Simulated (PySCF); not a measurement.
# C5H9BO2 (SMILES CCC1=CC=[O+][BH2-]O1): what the fields show

```xyz
17

C    -2.2675   -0.0916   -0.7707
C    -1.4153   -0.8667    0.2386
C    -0.0139   -0.3189    0.2388
C     0.2743    0.8599    0.9406
C     1.5712    1.3394    0.8882
O     2.5223    0.8125    0.2469
B     2.3050   -0.4688   -0.5806
O     0.8462   -0.9497   -0.4368
H    -1.8460   -0.1843   -1.7686
H    -3.2799   -0.4869   -0.7830
H    -2.3095    0.9627   -0.5080
H    -1.3829   -1.9199   -0.0428
H    -1.8474   -0.7703    1.2356
H    -0.4826    1.3645    1.5118
H     1.8292    2.2467    1.4398
H     2.4822   -0.1997   -1.7259
H     3.0076   -1.3168   -0.1337
```

Geometry: GFN2-xTB.

Level of theory: PBE0/pcSseg-1, SCF density, gas phase, non-relativistic (PySCF).

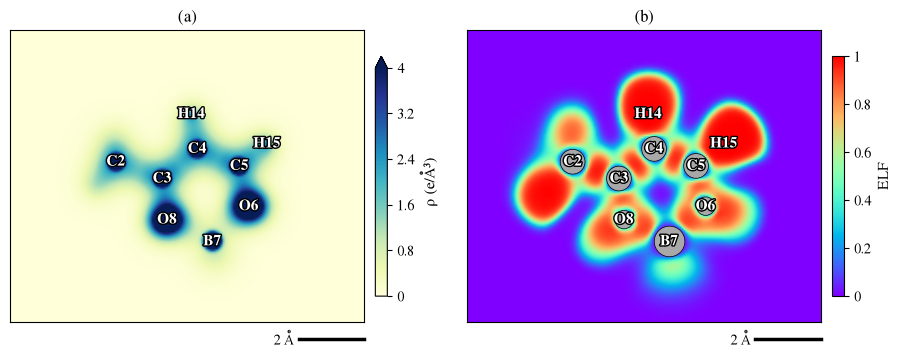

Figure 1. (a) total electron density; (b) electron localisation function on the plane of atoms C5, C4 and H14. Grey discs cover the atomic cores in the ELF map.

Question: Interpret the plot.

Answer: Atoms in the plane: C, O, B and H.
C–O (1.26 Å): ρ at the midpoint is about 2.9 e/Å³; the ELF peaks at about 0.85 between the atoms: a short, strongly polar bond.
C–C (1.38 Å): ρ at the midpoint is about 2.1 e/Å³; the ELF peaks at about 0.95 between the atoms (localised, covalent bonding).
B–O (1.54 Å): the density is about 1.3 e/Å³ at the midpoint; the ELF peaks at about 0.90 between the atoms, as expected for a polar covalent bond.
C–H (1.07 Å): ρ at the midpoint is about 2 e/Å³; the ELF climbs to about 1 towards the hydrogen, as it does in any bond to H: an ordinary covalent bond to hydrogen.
C–C (1.50 Å): ρ is about 1.8 e/Å³ halfway; the ELF peaks at about 0.95 between the atoms: a covalent bond.
The ELF also peaks beside O8 and O6, away from the bonds: lone-pair regions.

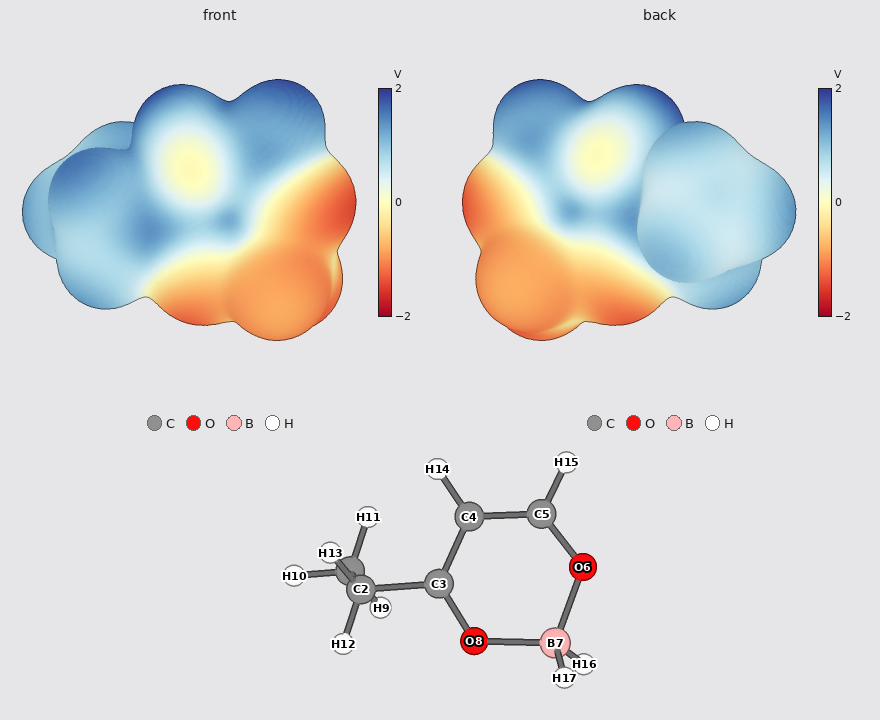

Figure 2. The electrostatic potential painted on the density surface at 0.004 e/bohr³, seen from the front and from behind; red is negative and blue positive. The bare structure is drawn below in the same view.

Question: Where is the surface potential most negative and most positive?

Answer: The most negative region (about −1.4 V, or −32 kcal/mol for a unit charge) lies over O6, the most positive (about +1.8 V, or +42 kcal/mol for a unit charge) over H14 and H15. O6 is a likely acceptor of a hydrogen bond.

Run time: the PBE0/pcSseg-1 NMR shielding run behind this (17 atoms in its input) needed 1.7 min (wall time) on one thread of Intel Xeon at 2.5 GHz, with a peak memory of 0.82 GiB. The host was shared with other jobs.
